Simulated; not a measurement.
# Simulated STM of V monolayer on Au(100), started ferromagnetic, part 2 of 4

Wanted: filled- and empty-state images of V monolayer on Au(100), started ferromagnetic.

Plane-wave DFT, PBE, built-in PAW (the session's first sound run).

So far, work function, upper face (eV): step 2 (relaxation) 4.15.

In doubt: warnings of the run leave room for a lower electronic state, so energies may not be the lowest and differences between runs may mislead.

## Step 3: Band densities for the images

This step: plane-wave DFT, PBE, built-in PAW; Tersoff-Hamann images.

In the Tersoff-Hamann model the current follows the density of the states between the Fermi level and the bias, at the tip's place. That density is a faint tail, so the mesh is dense, empty bands are added and converged tightly, and narrow windows give the spectrum.

The input, input.yaml:

```yaml
crystal:
  lattice:
    - [4.08, 0.0, 0.0]
    - [0.0, 4.08, 0.0]
    - [0.0, 0.0, 25.16]
  atoms:
    - { symbol: Au, position: [0.0, 0.0, 0.3378378378] }
    - { symbol: Au, position: [0.5, 0.5, 0.3378378378] }
    - { symbol: Au, position: [0.0, 0.5, 0.4189189189] }
    - { symbol: Au, position: [0.5, 0.0, 0.4189189189] }
    - { symbol: Au, position: [0.0, 0.0, 0.5043115637] }
    - { symbol: Au, position: [0.5, 0.5, 0.5043115637] }
    - { symbol: Au, position: [0.0, 0.5, 0.5916992247] }
    - { symbol: Au, position: [0.5, 0.0, 0.5916992247] }
    - { symbol: V, position: [0.0, 0.0, 0.66427521], spin: 3.0 }
    - { symbol: V, position: [0.5, 0.5, 0.66427521], spin: 3.0 }
magnetization:
  spin_polarized: true
kpoints:
  mp_grid: { grid: [14, 14, 1] }
hamiltonian:
  xc: pbe
scf:
  occupations: { method: fermi_dirac, width: 0.05 }
  convergence: { dr2_threshold: 1.0e-09 }
  n_extra_bands: 22
efield:
  axis: 3
  dipole_correction: true
  ramp_position: 0.97
  ramp_width: 0.06
output:
  band_densities:
    - { e_range: [-0.2, 0] }
    - { e_range: [-0.7, 0] }
    - { e_range: [-1.5, 0] }
    - { e_range: [0, 0.2] }
    - { e_range: [0, 0.7] }
    - { e_range: [0, 1.5] }
    - { e_range: [-2.0, -1.8] }
    - { e_range: [-1.8, -1.6] }
    - { e_range: [-1.6, -1.4] }
    - { e_range: [-1.4, -1.2] }
    - { e_range: [-1.2, -1.0] }
    - { e_range: [-1.0, -0.8] }
    - { e_range: [-0.8, -0.6] }
    - { e_range: [-0.6, -0.4] }
    - { e_range: [-0.4, -0.2] }
    - { e_range: [0.2, 0.4] }
    - { e_range: [0.4, 0.6] }
    - { e_range: [0.6, 0.8] }
    - { e_range: [0.8, 1.0] }
    - { e_range: [1.0, 1.2] }
    - { e_range: [1.2, 1.4] }
    - { e_range: [1.4, 1.6] }
    - { e_range: [1.6, 1.8] }
    - { e_range: [1.8, 2.0] }
  band_residual_tolerance: 0.0001
  dos: { projected: true, e_range: [-5, 4] }
  write_potential: true
  write_density: true
  volumetric_format: npy
```

Started as:

```
$ dft run input.yaml --threads 4 --pin off --max-ram 12288MiB --backend cpu --events-out ev --progress --plain --runs-dir out
```

Numbers of over 12 decimals in the logs are rounded to 6 here.

The log of the run:

```text
[...]
Crystal: 10 atoms, lattice volume = 418.823 Å³
Basis set: ecut = 420 eV, 8173 PW (Γ)
Bands: 111, of which v1, the nominal top of the filled ones, is band 89 counted from 1 (88 counted from 0)
Symmetry: 16 space group operations
k-points: 36 of 196
[...]
Starting moments: Σ|m| = 6 μB on 2 of 10 sites
[...]
SCF iter   1: F=—  HF=-111019.456360 eV  |F-HF|=—  |Δ(HF+E_count)|=         —  Δρ=4.83e-2 (↑3.95e-2 ↓4.83e-2)  dr2=5.46e1  dr2_m=4.61e0  M=2.332 μB ∫|m|=2.511 μB  β_m=0.49  ethr=3.10e-3  p=-0.000 e·Å  D=-1.72e-6 V/Å  ΔV_dip=0.00 eV  dr2_dipole=1.40e1  V_vac-E_F(+/−)=4.79/4.79 eV  ⟨swp⟩=6.9  Hψ=31491  notcnv=0  defer=172
[...]
SCF iter  20: F=-111015.249268 eV  HF=-111015.249268 eV  |F-HF|=4.37e-11  |Δ(HF+E_count)|=  8.88e-10  Δρ=1.43e-7 (↑1.43e-7 ↓8.63e-8)  dr2=1.40e-10  dr2_m=3.97e-11  M=5.666 μB ∫|m|=5.768 μB  ethr=1.00e-12  p=0.083 e·Å  D=3.59e-2 V/Å  ΔV_dip=-0.90 eV  dr2_dipole=4.34e-11  V_vac-E_F(+/−)=4.15/5.06 eV  ⟨swp⟩=16.4  Hψ=35010  notcnv=0
SCF 1 converged in 20 iterations: F = -111015.249268 eV  dr2 = 1.40e-10
[...]
NSCF: frozen V_eff on 4 k-points
efield: sawtooth ramp at fractional position 0.9700 (kept from the solve that this one continues, or follows in the run), width 0.0600; the density the first Hamiltonian is built on has a dipole p = 0.083 e·Å; the dipole correction subtracts the counter field D = 3.59e-2 V/Å, which shifts the + side's vacuum level by -0.90 eV against the − side's; the planar-averaged density in the ramp window peaks in size at 1.3e-5 e/Å³
SCF converged after 20 iterations
Magnetization: 5.6660 μB (91.8330 up, 86.1670 down)
Absolute magnetization: 5.7723 μB (∫|ρ↑−ρ↓|, with the PAW one-centre terms)
[...]
Per-site moments (μB) at R_I (Å): [(0.00402087, 1.190061), (0.00402087, 1.190061), (0.00304, 1.190061), (0.00304, 1.190061), (0.000196094, 1.190061), (0.000196094, 1.190061), (0.046745, 1.129370), (0.046745, 1.129370), (2.200886, 1.129370), (2.200886, 1.129370)]
Free energy (F): -111015.249268 eV
[...]
Internal energy: -111015.187292 eV  (E = F + TS)
E sigma→0 (E₀):  -111015.218280 eV
Entropy (-TS):   -0.061975 eV (-6.198 meV/atom)
Fermi energy:    5.109204 eV
Dipole field:    D = 0.035885 V/Å  (p = 0.083059 e·Å, saw-weighted, corrected)
Work function:   Φ+ = 4.1544 eV   Φ− = 5.0573 eV
[...]
--- Band table (eV; the first three rows and the last of 72) ---
  k-point 0 ↑: bands = [... 85 lower, 4.0202, 4.0835, 4.2871, 4.2871, 4.7268, 5.2321, 5.4864, 5.4864, ... 18 higher]
  k-point 1 ↑: bands = [... 85 lower, 3.9231, 4.0930, 4.2332, 4.3524, 4.7014, 5.2138, 5.4767, 5.5275, ... 18 higher]
  k-point 2 ↑: bands = [... 85 lower, 3.7044, 4.0770, 4.1154, 4.4640, 4.6375, 5.1592, 5.4484, 5.7478, ... 18 higher]
  k-point 35 ↓: bands = [... 85 lower, 4.6825, 5.0524, 5.0524, 5.3279, 5.3279, 5.6048, 5.6048, 5.8731, ... 18 higher]
--- Band densities, each state counted as filled ---
  window                                       electrons  max residual (eV)  cut levels
  e_range: [-0.2, 0]                 0.704082 + 0.500000             1.6e-6           0
  e_range: [-0.7, 0]                 2.892857 + 1.418367             1.6e-6           0
  e_range: [-1.5, 0]                 6.831633 + 3.040816             1.6e-6           0
  e_range: [0, 0.2]                  0.872449 + 0.642857             4.0e-6           0
  e_range: [0, 0.7]                  3.454082 + 2.755102             3.3e-5           0
  e_range: [0, 1.5]                  5.377551 + 5.576531             3.4e-5           0
  e_range: [-2, -1.8]                1.801020 + 1.647959             1.8e-6           0
  e_range: [-1.8, -1.6]              1.408163 + 0.673469             1.3e-6           0
  e_range: [-1.6, -1.4]              1.168367 + 0.357143             1.0e-6           0
  e_range: [-1.4, -1.2]              1.030612 + 0.448980             1.0e-6           0
  e_range: [-1.2, -1]                0.969388 + 0.321429             9.3e-7           0
  e_range: [-1, -0.8]                0.867347 + 0.515306             8.7e-7           0
  e_range: [-0.8, -0.6]              0.938776 + 0.295918             9.3e-7           0
  e_range: [-0.6, -0.4]              0.785714 + 0.357143             1.0e-6           0
  e_range: [-0.4, -0.2]              0.831633 + 0.387755             1.1e-6           0
  e_range: [0.2, 0.4]                1.122449 + 0.744898             6.9e-6           0
  e_range: [0.4, 0.6]                1.173469 + 0.938776             3.1e-5           0
  e_range: [0.6, 0.8]                0.581633 + 1.091837             3.3e-5           0
  e_range: [0.8, 1]                  0.535714 + 0.693878             3.4e-5           0
  e_range: [1, 1.2]                  0.479592 + 0.576531             3.3e-5           0
  e_range: [1.2, 1.4]                0.326531 + 0.510204             2.8e-5           0
  e_range: [1.4, 1.6]                0.489796 + 0.663265             2.7e-5           0
  e_range: [1.6, 1.8]                0.224490 + 0.964286             1.6e-5           0
  e_range: [1.8, 2]                  0.306122 + 1.346939             1.4e-5           0
```

Elapsed: 2.1 min, on 4 threads of Intel Xeon 6975P-C (Granite Rapids), shared host; peak memory 3.6 GiB.

Reading the cycles: dr2 is the Hartree energy of the density residual (eV), the measure of convergence; HF is the Harris–Foulkes estimate of the energy, which meets the free energy F at convergence.

This step gave:

| Item | Value |
| --- | --- |
| energy at zero smearing | -111015.2183 eV |
| total moment | 5.666 μB |
| work function, upper face | 4.154 eV |
| work function, lower face | 5.057 eV |
| dipole along the normal | 0.08306 e·Å |
| decay constant at -0.2 V | 1.232 Å⁻¹ |
| decay constant at -0.7 V | 1.187 Å⁻¹ |
| decay constant at -1.5 V | 1.170 Å⁻¹ |
| decay constant at +0.2 V | 1.135 Å⁻¹ |
| decay constant at +0.7 V | 1.035 Å⁻¹ |
| decay constant at +1.5 V | 0.9435 Å⁻¹ |
| step between the vacuum levels | -0.9029 eV |

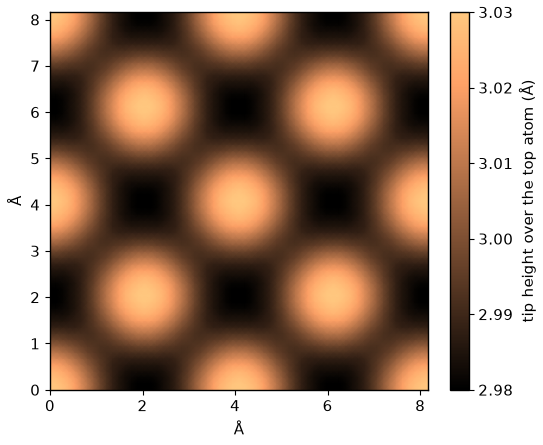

Tip height over the top atom over a1 and a2. Constant current at the density 1.295e-04 e/Å^3, sample bias +0.2 V. The cell is repeated, with its origin at the lower left corner.

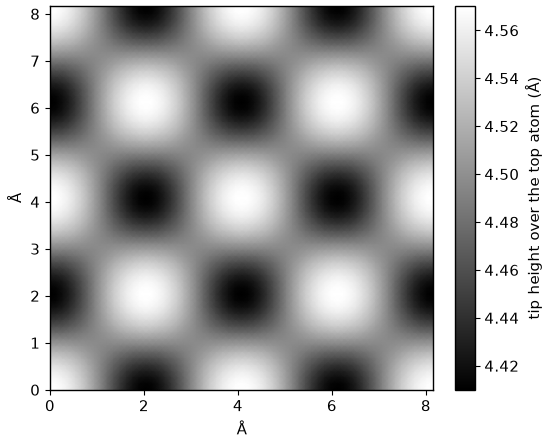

Tip height over the top atom over a1 and a2. Constant current at the density 3.051e-06 e/Å^3, sample bias -0.2 V, tip polarisation 0.4 along the up spin. The cell is repeated, with its origin at the lower left corner.

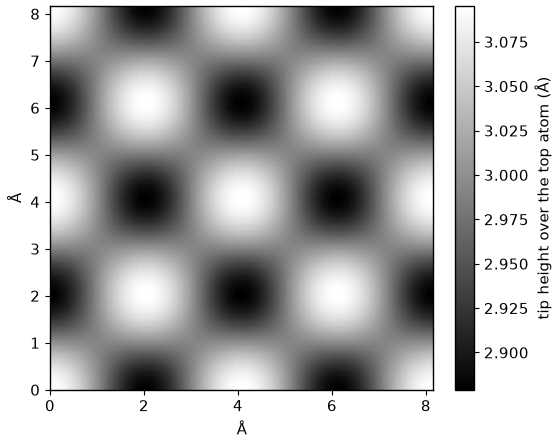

Tip height over the top atom over a1 and a2. Constant current at the density 3.982e-04 e/Å^3, sample bias -0.7 V. The cell is repeated, with its origin at the lower left corner.

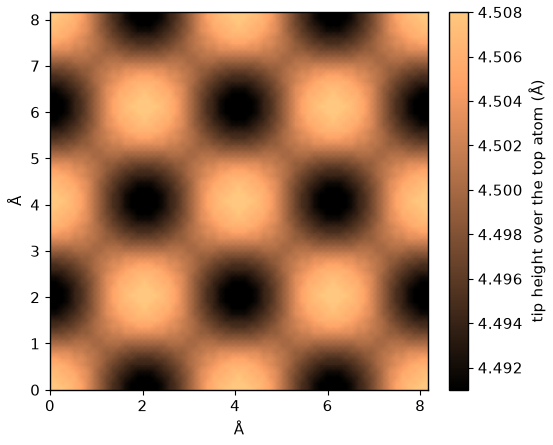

Tip height over the top atom over a1 and a2. Constant current at the density 3.541e-05 e/Å^3, sample bias -1.5 V. The cell is repeated, with its origin at the lower left corner.

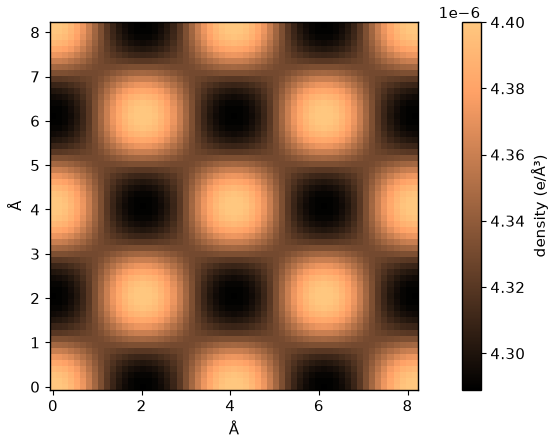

Density over a1 and a2. Constant height 4.5 Å over the top atom, sample bias +0.2 V. The cell is repeated, with its origin at the lower left corner.

Table of local density of states 4 A over the top atom by energy, zero at the Fermi level; values in e/(Å³ eV):

```tsv
energy (eV)	mean over the cell	over the first top atom	over the second top atom	over V (atom 9)	over Au (atom 7)
-1.90	6.4e-6	6.1e-6	6.1e-6	6.1e-6	6.6e-6
-1.70	1.7e-5	1.5e-5	1.5e-5	1.5e-5	1.8e-5
-1.50	6.7e-5	6.2e-5	6.2e-5	6.2e-5	7.1e-5
-1.30	5.7e-5	5.1e-5	5.1e-5	5.1e-5	6.2e-5
-1.10	6.6e-5	6.3e-5	6.3e-5	6.3e-5	6.8e-5
-0.90	1.9e-4	1.9e-4	1.9e-4	1.9e-4	1.8e-4
-0.70	5.0e-5	5.3e-5	5.3e-5	5.3e-5	4.7e-5
-0.50	4.9e-5	5.2e-5	5.2e-5	5.2e-5	4.5e-5
-0.30	5.8e-5	6.8e-5	6.8e-5	6.8e-5	4.9e-5
-0.10	5.5e-5	6.4e-5	6.4e-5	6.4e-5	4.7e-5
0.10	6.8e-5	6.9e-5	6.9e-5	6.9e-5	6.6e-5
0.30	1.8e-4	1.7e-4	1.7e-4	1.7e-4	1.8e-4
0.50	2.2e-4	2.1e-4	2.1e-4	2.1e-4	2.2e-4
0.70	1.2e-4	1.1e-4	1.1e-4	1.1e-4	1.3e-4
0.90	7.6e-5	7.4e-5	7.4e-5	7.4e-5	7.8e-5
1.10	4.0e-4	4.1e-4	4.1e-4	4.1e-4	3.8e-4
1.30	2.0e-4	2.1e-4	2.1e-4	2.1e-4	1.9e-4
1.50	3.4e-4	3.6e-4	3.6e-4	3.6e-4	3.3e-4
1.70	2.1e-4	2.2e-4	2.2e-4	2.2e-4	1.9e-4
1.90	4.1e-4	4.4e-4	4.4e-4	4.4e-4	3.8e-4
```

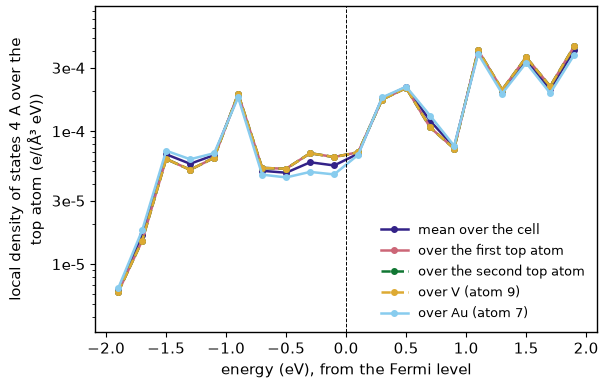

Local density of states 4 A over the top atom, plotted against energy.

The spin polarisation of the vacuum states at 4 A by energy, zero at the Fermi level:

```tsv
energy (eV)	mean over the cell	over the first top atom	over the second top atom	over V (atom 9)	over Au (atom 7)
-1.90	0.696	0.688	0.688	0.688	0.699
-1.70	0.810	0.795	0.795	0.795	0.820
-1.50	0.910	0.904	0.904	0.904	0.915
-1.30	0.913	0.906	0.906	0.906	0.917
-1.10	0.849	0.843	0.843	0.843	0.852
-0.90	0.946	0.951	0.951	0.951	0.940
-0.70	0.594	0.626	0.626	0.626	0.554
-0.50	0.721	0.757	0.757	0.757	0.678
-0.30	0.107	0.277	0.277	0.277	-0.105
-0.10	-0.108	0.141	0.141	0.141	-0.416
0.10	-0.518	-0.360	-0.360	-0.360	-0.658
0.30	-0.865	-0.833	-0.833	-0.833	-0.900
0.50	-0.643	-0.605	-0.605	-0.605	-0.683
0.70	-0.00855	0.171	0.171	0.171	-0.152
0.90	0.258	0.387	0.387	0.387	0.142
1.10	-0.380	-0.348	-0.348	-0.348	-0.415
1.30	-0.488	-0.476	-0.476	-0.476	-0.501
1.50	0.213	0.213	0.213	0.213	0.214
1.70	-0.0215	-0.0453	-0.0453	-0.0453	0.00319
1.90	0.237	0.192	0.192	0.192	0.290
```

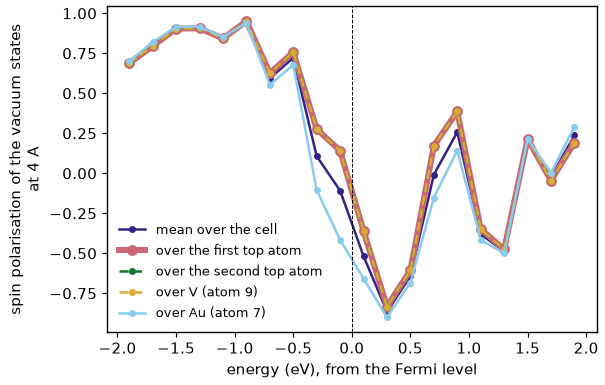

Spin polarisation of the vacuum states at 4 A, plotted against energy.

States from 0 to 0.7 eV. Table of planar mean of the window's density by height over the top atom:

```tsv
height over the top atom (Å)	planar mean of the window's density (e/Å³)
1.50	0.0142
1.75	0.00908
2.00	0.00572
2.25	0.00356
2.50	0.00219
2.75	0.00134
3.00	8.1e-4
3.25	4.9e-4
3.50	3.0e-4
3.75	1.8e-4
4.00	1.1e-4
4.25	6.3e-5
4.50	3.7e-5
4.75	2.2e-5
5.00	1.3e-5
5.25	7.7e-6
5.50	4.5e-6
5.75	2.7e-6
6.00	1.6e-6
6.25	9.2e-7
6.50	5.5e-7
6.75	3.2e-7
```

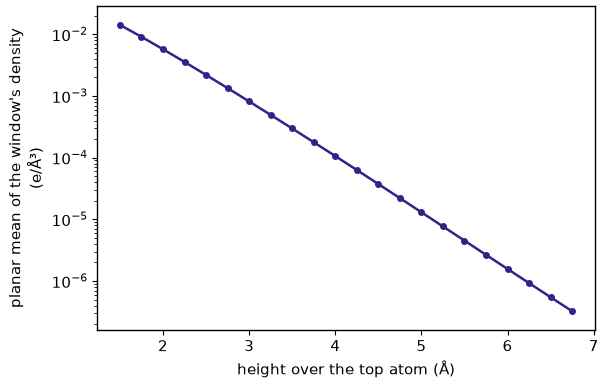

Planar mean of the window's density against height over the top atom.

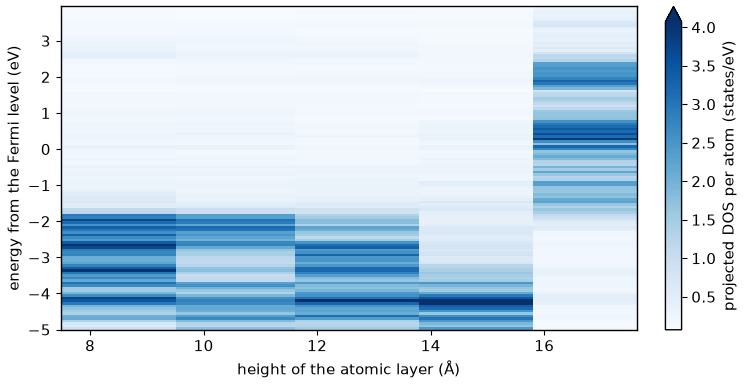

Projected DOS per atom over height of the atomic layer and energy from the Fermi level. Layers: Au2 Au2 Au2 Au2 V2 from below.

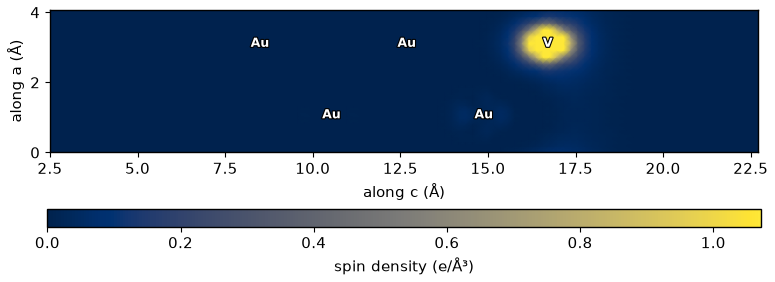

Spin density in the ca plane at fractional y = 0.000, with atoms of Au and V within 0.2 Å of it. The map starts off the cell's origin, so that atoms lie inside it. The far vacuum is left out of the map.

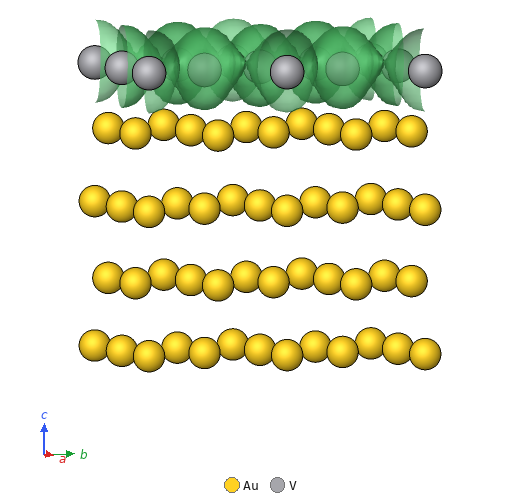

Surface of spin density = 0.099 e/Å³, which holds about 70 % of the integral of its size. 2×2×1 cells are drawn.

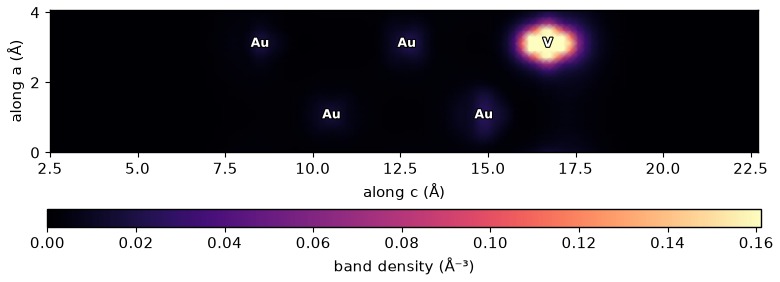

Band density in the ca plane at fractional y = 0.000, with atoms of Au and V within 0.2 Å of it. The map starts off the cell's origin, so that atoms lie inside it. The far vacuum is left out of the map.

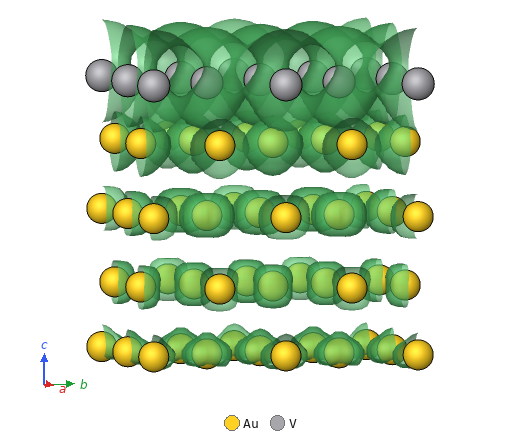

Surface of band density = 0.0055 Å⁻³, which holds about 70 % of the integral of its size. 2×2×1 cells are drawn.

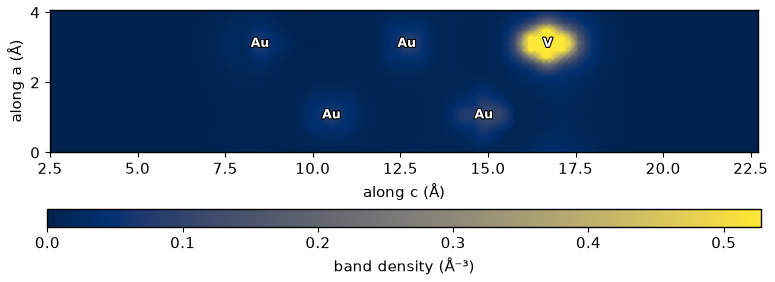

Band density in the ca plane at fractional y = 0.000, with atoms of Au and V within 0.2 Å of it. The map starts off the cell's origin, so that atoms lie inside it. The far vacuum is left out of the map.

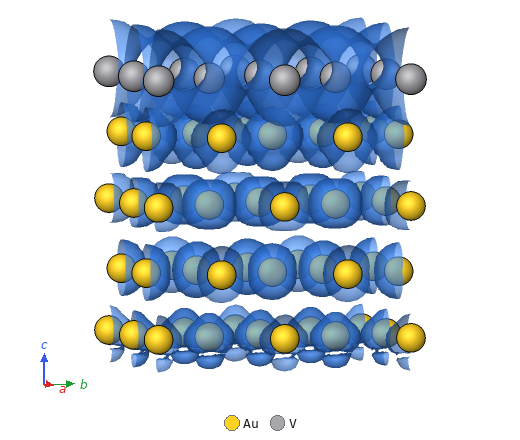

Surface of band density = 0.018 Å⁻³, which holds about 70 % of the integral of its size. 2×2×1 cells are drawn.

By hand: a state at energy E under a flat barrier decays with κ = 0.512 √(barrier in eV) Å⁻¹. For the window at +0.2 V the mean barrier is 4.15 − (+0.10) = 4.05 eV, so κ = 1.03 Å⁻¹ for states at the zone centre; the fit gives 1.13 Å⁻¹. It is larger, as for states with momentum along the surface, which decay faster.

Over the biases and setpoints the corrugation runs from 0.0041 to 0.23 Å.

(Part 2 of 4 ends here.)

[Logs are printed without paths, hosts, clocks, repeated set-up lines and the standing remarks that a program may print on its own settings, such as how far it seeks lower states.]

[Hosts, paths, dates, database ids (printed as entryN), source tags and the programs' standing remarks are cut or masked in the printed files.]
